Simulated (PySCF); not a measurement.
Geometry relaxation, with input and output: C₆H₁₈Al₂O₂

The run: geometry relaxation of C₆H₁₈Al₂O₂. Method and program: PBE0-D3(BJ)/def2-SVP geometry optimisation, gas phase (PySCF 2.14.0).

It belongs to a series of runs on one base structure; here: bridge OMe.

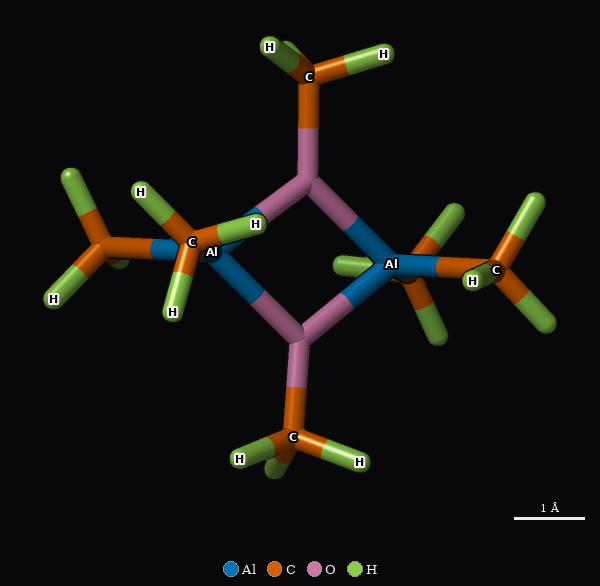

*The input geometry (stick view, seen at a tilt). Sticks mark near contacts.*

## Key numbers

```tsv
quantity	value
outcome	converged
total energy	−873.874119 hartree
dipole moment	0.05 D
point group	C1
hardware	2 CPU threads, shared host
wall time	5.2 min (CPU time 13 min)
peak memory	1.7 GiB
```

## Input file
```
{"job": {"xc": "PBE0", "basis": "def2-SVP", "d3": "d3bj", "grid": 1, "maxiter": 40, "shake": 0.03, "kind": "geom"}, "charge": 0, "multiplicity": 1}
Al    -0.310620    -0.744700    -1.162850
C     -1.639590     0.221350    -2.447800
C      0.334220    -2.496730    -1.484340
O     -0.853490    -0.452450     0.557680
C     -2.048070    -1.075260     1.210570
Al     0.344440     0.712200     1.167450
C     -0.359270     2.520140     1.466320
C      1.641650    -0.219990     2.415300
O      0.925720     0.514050    -0.514590
C      2.050570     1.015970    -1.207560
H     -2.609750    -0.295100    -2.461120
H     -1.209350     0.207160    -3.440180
H     -1.935470     1.314720    -2.256580
H     -0.420080    -3.147710    -1.845380
H      0.787290    -3.018350    -0.570450
H      1.197500    -2.441940    -2.177830
H     -2.933450    -0.413870     1.123510
H     -1.836510    -1.130750     2.322540
H     -2.237970    -2.070510     0.835180
H     -0.971280     2.609170     2.446420
H      0.359430     3.276290     1.479470
H     -1.080630     2.816800     0.687870
H      2.102870    -1.102840     1.980100
H      1.075620    -0.521160     3.336240
H      2.443250     0.404140     2.752990
H      1.831320     2.085360    -1.574640
H      2.905160     0.983690    -0.512010
H      2.316510     0.427300    -2.071780
```

The first line tells a small driver script what to run in PySCF; the rest is the geometry in Å.

Command:
```bash
OMP_NUM_THREADS=2 python <driver script> task.json out
```

## What the program printed
```
step   0  E = -873.83967579  max force = 0.070505
step   1  E = -873.87093898  max force = 0.012440
step   2  E = -873.87305432  max force = 0.006222
step   3  E = -873.87363794  max force = 0.002999
step   4  E = -873.87379712  max force = 0.002074
step   5  E = -873.87388010  max force = 0.001544
step   6  E = -873.87391480  max force = 0.001101
step   7  E = -873.87393621  max force = 0.000575
step   8  E = -873.87394688  max force = 0.000467
step   9  E = -873.87395482  max force = 0.000503
step  10  E = -873.87396278  max force = 0.000603
step  11  E = -873.87397406  max force = 0.000604
step  12  E = -873.87399337  max force = 0.000881
step  13  E = -873.87402518  max force = 0.000902
step  14  E = -873.87405686  max force = 0.000896
step  15  E = -873.87407896  max force = 0.000730
step  16  E = -873.87409543  max force = 0.000586
step  17  E = -873.87410567  max force = 0.000480
step  18  E = -873.87411339  max force = 0.000511
step  19  E = -873.87411911  max force = 0.000359
optimisation converged
```

## Trajectory as extended XYZ (Å, eV, eV/Å), 4 of the 20 frames kept, from step=0 to step=19
```
28
Properties=species:S:1:pos:R:3:forces:R:3 step=0 energy=-23778.38874
Al   -0.3106   -0.7447   -1.1628   -1.3027   2.1042  -0.5843
C    -1.6396    0.2213   -2.4478    0.2381   0.7005   1.4759
C     0.3342   -2.4967   -1.4843    2.3140  -0.4192   1.4983
O    -0.8535   -0.4525    0.5577   -3.6255  -2.2485   1.2764
C    -2.0481   -1.0753    1.2106    1.8624   2.0163   1.0209
Al    0.3444    0.7122    1.1675    1.1939   0.6125   1.6626
C    -0.3593    2.5201    1.4663   -2.6739  -1.4376   1.2768
C     1.6417   -0.2200    2.4153   -1.8092   0.1844   0.0218
O     0.9257    0.5141   -0.5146    0.9211  -0.3594  -2.0584
C     2.0506    1.0160   -1.2076   -0.6129   1.7115   0.7325
H    -2.6098   -0.2951   -2.4611   -0.0526  -0.3139  -0.2282
H    -1.2093    0.2072   -3.4402    0.0542  -0.1168  -0.8554
H    -1.9355    1.3147   -2.2566    0.7147  -1.2294   0.1227
H    -0.4201   -3.1477   -1.8454   -0.9455  -0.9819  -0.8629
H     0.7873   -3.0183   -0.5705   -0.6135   0.7425  -0.7909
H     1.1975   -2.4419   -2.1778   -0.3456  -0.2084  -0.2403
H    -2.9335   -0.4139    1.1235    0.2780  -0.2033  -0.3981
H    -1.8365   -1.1307    2.3225   -0.0599  -0.1573  -1.0168
H    -2.2380   -2.0705    0.8352    0.0132  -0.4782  -0.4172
H    -0.9713    2.6092    2.4464    0.9559  -0.1173  -1.1696
H     0.3594    3.2763    1.4795    1.7231   1.6251   0.2095
H    -1.0806    2.8168    0.6879   -0.0317  -0.1590  -0.1887
H     2.1029   -1.1028    1.9801    0.0202  -0.5208  -0.2374
H     1.0756   -0.5212    3.3362    0.3803  -0.0120  -0.4111
H     2.4432    0.4041    2.7530    0.8274   0.7934   0.3944
H     1.8313    2.0854   -1.5746    0.4795  -1.2605   0.5593
H     2.9052    0.9837   -0.5120    0.1370   0.3380  -0.1875
H     2.3165    0.4273   -2.0718   -0.0402  -0.6045  -0.6045
28
Properties=species:S:1:pos:R:3:forces:R:3 step=6 energy=-23779.32043
Al   -0.3875   -0.6888   -1.1936   -0.0101   0.0230   0.0098
C    -1.6281    0.1915   -2.4309    0.0021   0.0164   0.0183
C     0.3469   -2.4731   -1.5410   -0.0253  -0.0142  -0.0220
O    -0.9409   -0.4840    0.5803    0.0010   0.0013   0.0334
C    -2.0394   -1.0440    1.2536    0.0210   0.0255  -0.0052
Al    0.3611    0.7158    1.1918   -0.0358  -0.0566  -0.0462
C    -0.3764    2.5064    1.4918    0.0168  -0.0009   0.0130
C     1.5838   -0.1533    2.4551    0.0088   0.0112  -0.0091
O     0.9347    0.4774   -0.5733    0.0328   0.0146   0.0164
C     2.0775    0.9777   -1.2188   -0.0125  -0.0035  -0.0035
H    -2.5998   -0.3303   -2.4776    0.0050  -0.0100  -0.0096
H    -1.2423    0.2247   -3.4639   -0.0002  -0.0050  -0.0047
H    -1.8345    1.2308   -2.1242   -0.0011  -0.0014  -0.0035
H    -0.4184   -3.1664   -1.9297    0.0067  -0.0107   0.0037
H     0.7818   -2.9319   -0.6378    0.0100   0.0134   0.0053
H     1.1456   -2.4399   -2.3030    0.0006  -0.0003  -0.0008
H    -2.9322   -0.4038    1.1563   -0.0031  -0.0047  -0.0044
H    -1.8124   -1.1657    2.3250    0.0007  -0.0035  -0.0018
H    -2.2744   -2.0396    0.8446   -0.0053  -0.0021   0.0010
H    -0.9098    2.5789    2.4552   -0.0051   0.0012  -0.0029
H     0.4192    3.2708    1.5223    0.0012   0.0117   0.0028
H    -1.0837    2.8041    0.7001   -0.0038  -0.0071  -0.0044
H     2.0235   -1.0683    2.0240   -0.0061  -0.0062   0.0065
H     1.0713   -0.4484    3.3872   -0.0002   0.0043   0.0036
H     2.4180    0.5030    2.7563   -0.0007   0.0031   0.0022
H     1.9248    2.0218   -1.5392    0.0013   0.0006   0.0020
H     2.9504    0.9388   -0.5467   -0.0006   0.0023   0.0012
H     2.3114    0.3729   -2.1092    0.0018  -0.0025  -0.0009
28
Properties=species:S:1:pos:R:3:forces:R:3 step=13 energy=-23779.32343
Al   -0.4060   -0.6926   -1.1834   -0.0279   0.0088   0.0356
C    -1.6334    0.2406   -2.3941   -0.0013  -0.0464  -0.0248
C     0.2713   -2.4895   -1.5774    0.0038   0.0135  -0.0081
O    -0.9255   -0.4958    0.6044    0.0301  -0.0138  -0.0253
C    -2.0609   -0.9870    1.2684   -0.0102   0.0056   0.0147
Al    0.4027    0.6828    1.1966   -0.0346   0.0020  -0.0316
C    -0.3192    2.4861    1.4659   -0.0045  -0.0205  -0.0127
C     1.6125   -0.1464    2.4965    0.0148   0.0054   0.0028
O     0.9648    0.4166   -0.5681    0.0258   0.0049   0.0125
C     2.0936    0.9025   -1.2482    0.0012   0.0128   0.0218
H    -2.5879   -0.3045   -2.4993   -0.0049   0.0142   0.0064
H    -1.2171    0.3224   -3.4132    0.0012   0.0182   0.0030
H    -1.8738    1.2608   -2.0526    0.0053   0.0020   0.0087
H    -0.5332   -3.2006   -1.8296   -0.0084  -0.0053   0.0035
H     0.8356   -2.9126   -0.7299    0.0013  -0.0027  -0.0019
H     0.9524   -2.4762   -2.4466   -0.0004  -0.0099   0.0011
H    -2.9212   -0.3082    1.1416    0.0043   0.0006  -0.0009
H    -1.8588   -1.0970    2.3460    0.0016   0.0012  -0.0030
H    -2.3375   -1.9791    0.8764    0.0029   0.0024  -0.0007
H    -0.8844    2.5676    2.4104    0.0000   0.0057  -0.0006
H     0.4777    3.2475    1.5147    0.0087   0.0108   0.0074
H    -1.0004    2.7789    0.6495   -0.0039   0.0037   0.0032
H     1.9927   -1.1263    2.1641   -0.0113  -0.0030  -0.0108
H     1.1139   -0.3022    3.4692    0.0014  -0.0028  -0.0016
H     2.4879    0.4937    2.7024    0.0035  -0.0036   0.0020
H     1.9288    1.9342   -1.6016    0.0007  -0.0024   0.0003
H     2.9759    0.8932   -0.5878    0.0001   0.0018   0.0007
H     2.3194    0.2680   -2.1198    0.0006  -0.0032  -0.0017
28
Properties=species:S:1:pos:R:3:forces:R:3 step=19 energy=-23779.32599
Al   -0.4155   -0.7000   -1.1789    0.0012   0.0005  -0.0088
C    -1.6261    0.3026   -2.3504   -0.0001  -0.0031  -0.0033
C     0.1833   -2.5172   -1.6023    0.0009   0.0035   0.0015
O    -0.9096   -0.5112    0.6149   -0.0032  -0.0094   0.0001
C    -2.0806   -0.9209    1.2733   -0.0113  -0.0014  -0.0024
Al    0.4306    0.6576    1.1918    0.0123   0.0053   0.0184
C    -0.2787    2.4681    1.4454   -0.0035  -0.0021  -0.0049
C     1.6441   -0.1792    2.4837    0.0000  -0.0096  -0.0008
O     0.9932    0.3659   -0.5667   -0.0059   0.0106   0.0013
C     2.1239    0.8530   -1.2420    0.0029  -0.0042  -0.0020
H    -2.5837   -0.2236   -2.5069   -0.0011   0.0015   0.0029
H    -1.1943    0.4598   -3.3540    0.0011  -0.0004   0.0006
H    -1.8633    1.2979   -1.9385   -0.0008   0.0006  -0.0015
H    -0.6651   -3.2155   -1.7067   -0.0006   0.0000   0.0006
H     0.8488   -2.9241   -0.8229    0.0005  -0.0016  -0.0021
H     0.7335   -2.5586   -2.5583    0.0005   0.0005  -0.0002
H    -2.9005   -0.2002    1.1146    0.0022   0.0019   0.0014
H    -1.8997   -1.0122    2.3562    0.0002   0.0010  -0.0006
H    -2.4048   -1.9067    0.9030    0.0022   0.0012  -0.0011
H    -0.8686    2.5537    2.3745    0.0007  -0.0001   0.0006
H     0.5237    3.2222    1.5194    0.0011  -0.0001   0.0012
H    -0.9357    2.7713    0.6130    0.0001   0.0008   0.0016
H     1.9273   -1.2009    2.1808    0.0019   0.0016  -0.0004
H     1.1922   -0.2494    3.4883   -0.0013   0.0030  -0.0009
H     2.5774    0.3971    2.6073    0.0000   0.0015  -0.0004
H     1.9427    1.8657   -1.6395   -0.0004  -0.0012  -0.0009
H     2.9906    0.8921   -0.5625   -0.0003   0.0005   0.0001
H     2.3848    0.1896   -2.0819    0.0008  -0.0009   0.0001
```

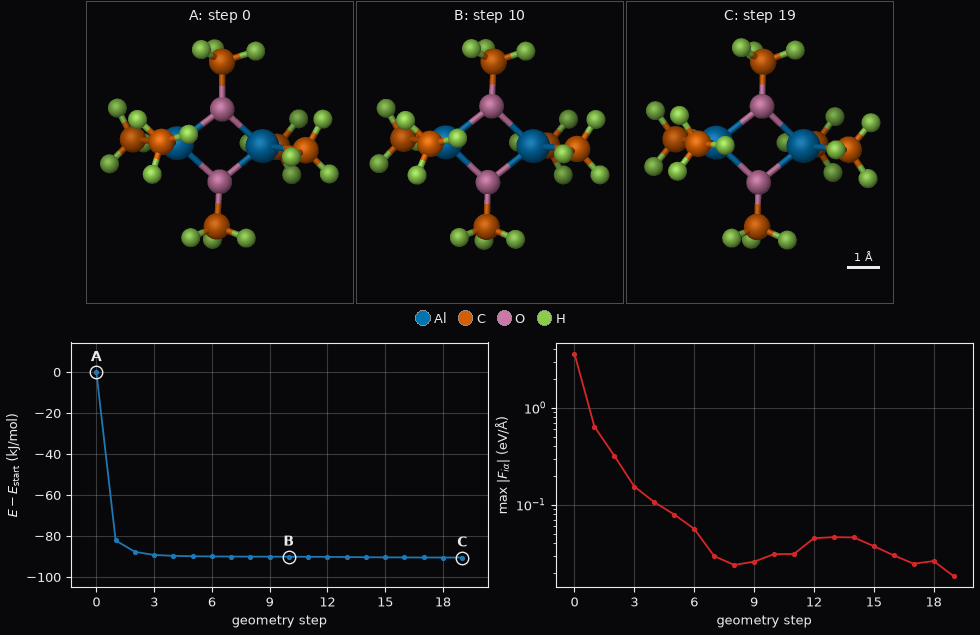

*Frames of the relaxation (ball-and-stick view, seen at a tilt) above the curves, on which the letters mark them (steps are counted from 0).*

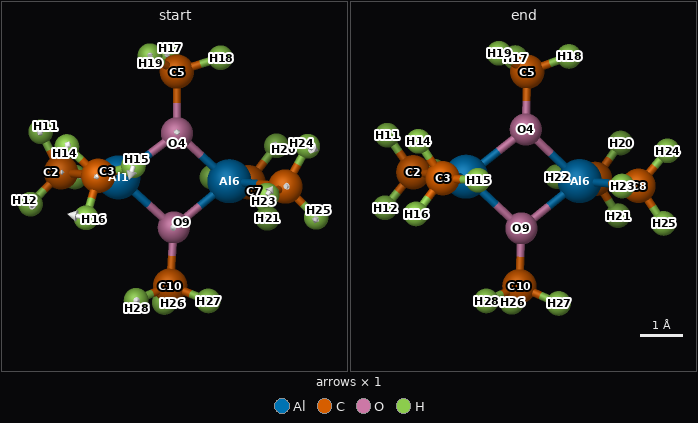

*Before (left) and after (right) the relaxation, at one scale (ball-and-stick view, seen at a tilt). The white arrows give the displacements, at true length.*

The atom that moves furthest after the best rigid fit is H16 (0.48 Å). By element the largest moves are H 0.48 Å, C 0.15 Å, O 0.12 Å, Al 0.06 Å. Among the contacts that change: Al1–C2 2.086 → 1.961 Å, O4–C5 1.497 → 1.405 Å, O4–Al6 1.779 → 1.870 Å, Al6–O9 1.791 → 1.869 Å. Among the angles that change: Al1–C2–H13 120.2° → 111.8°, H14–C3–H16 111.8° → 106.1°, C3–Al1–O9 117.0° → 111.7°. Over 19 geometry steps the energy falls by 90.4 kJ/mol. The largest force component goes from 3.6 to 0.018 eV/Å. (Atoms are counted from 1 in the order of the input.)

Hardware: 2 threads of Intel Xeon 6975P-C. The machine was shared with other jobs.
